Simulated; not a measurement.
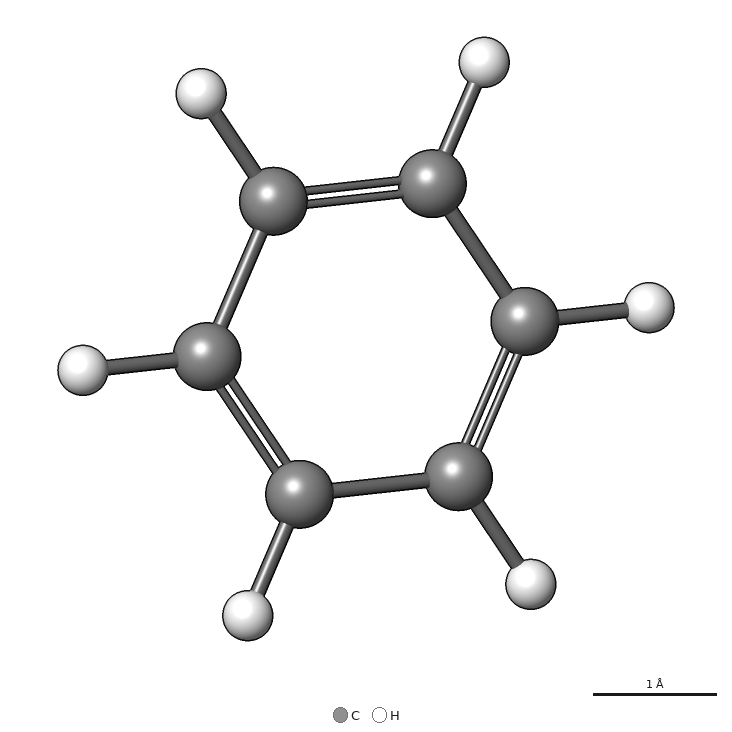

The structure as it stands in the input.

Input:

```yaml
crystal:
  periodic: [false, false, false]
  atoms:
    - {symbol: C, position_ang: [-0.870064, -0.988192, 0.437589]}
    - {symbol: C, position_ang: [0.374174, -0.845269, 1.034691]}
    - {symbol: C, position_ang: [1.244249, 0.142928, 0.597091]}
    - {symbol: C, position_ang: [0.870077, 0.988186, -0.437610]}
    - {symbol: C, position_ang: [-0.374155, 0.845257, -1.034716]}
    - {symbol: C, position_ang: [-1.244234, -0.142933, -0.597112]}
    - {symbol: H, position_ang: [-1.549934, -1.760354, 0.779579]}
    - {symbol: H, position_ang: [0.666483, -1.505776, 1.843208]}
    - {symbol: H, position_ang: [2.216478, 0.254662, 1.063676]}
    - {symbol: H, position_ang: [1.549927, 1.760373, -0.779583]}
    - {symbol: H, position_ang: [-0.666491, 1.505792, -1.843202]}
    - {symbol: H, position_ang: [-2.216500, -0.254665, -1.063620]}
basis:
  gaussian: {orbitals: def2-SVP}
hamiltonian: {xc: {name: r2SCAN}, dispersion: d4}
md: {timestep: 1 fs, n_steps: 50, ensemble: nve, temperature: 300, initial_velocities: maxwell_boltzmann, seed: 469}
```

Command:

```sh
dft run in.yaml --threads 4 --pin off --events-out ev --progress --plain --max-ram 10444MiB
```

Result (its end):

```
mean field -6311.07624885 eV, -231.9277743439 hartree, gradient 1.6e-5 eV, S^2 0.000000; 0 other end points of the search recorded, 0 dependent functions left out
the calculation of the forces begins
reference -6311.07625863 eV, -231.9277747034 hartree; 21, 21 occupied and 93, 93 virtual orbitals, 1296 factors
1296 factors; their error is unknown
mean field -6311.07624885 eV, -231.9277743439 hartree, gradient 1.6e-5 eV, S^2 0.000000; 1 other end points of the search recorded, 0 dependent functions left out
the calculation of the forces begins
reference -6311.07625863 eV, -231.9277747034 hartree; 21, 21 occupied and 93, 93 virtual orbitals, 1296 factors
md step    50: t =    50.00 fs  T =   131.1 K  F+E_penalty+E_count = -6311.14806097 eV  E_kin = 0.169422 eV  conserved = -6310.97863886 eV  (48 SCF iters, 3 dispersion substeps)
Total energy: -6311.14807075 eV, -231.9304137502 hartree
Atom 0 at    -0.887804    -1.033791     0.428457 Å, force     2.496599     2.606698    -0.554214 eV/Å
Atom 1 at     0.383500    -0.860567     1.060641 Å, force    -0.265908     0.702120    -1.142245 eV/Å
Atom 2 at     1.253018     0.173122     0.626902 Å, force    -0.391699    -0.799015    -0.158125 eV/Å
Atom 3 at     0.876191     0.989885    -0.463934 Å, force     1.340705     0.085295     0.783778 eV/Å
Atom 4 at    -0.364081     0.855513    -1.061585 Å, force    -0.556122    -0.802012     0.935985 eV/Å
Atom 5 at    -1.278655    -0.129456    -0.602494 Å, force     0.508385    -0.346155     0.650112 eV/Å
Atom 6 at    -1.455785    -1.811143     0.821410 Å, force    -1.705587    -1.487059     0.400081 eV/Å
Atom 7 at     0.716856    -1.546572     1.847642 Å, force    -0.150927     0.060418     0.014762 eV/Å
Atom 8 at     2.243855     0.248425     1.105060 Å, force    -0.254740     0.212810    -0.189819 eV/Å
Atom 9 at     1.592632     1.762067    -0.835088 Å, force    -0.503051    -0.452303     0.254054 eV/Å
Atom 10 at    -0.582082     1.593447    -1.806802 Å, force    -0.660550     0.253347    -0.785828 eV/Å
Atom 11 at    -2.302481    -0.183372    -0.989820 Å, force     0.142896    -0.034145    -0.208540 eV/Å
Dipole moment:     0.006479     0.001007     0.013709 e Å
```

The calculation finished and met its thresholds.

Timing: the run behind this (12 atoms in its input) took 1.7 min of wall time on 4 threads of Arm Neoverse V1. The host was shared with other jobs. The program was a development build.
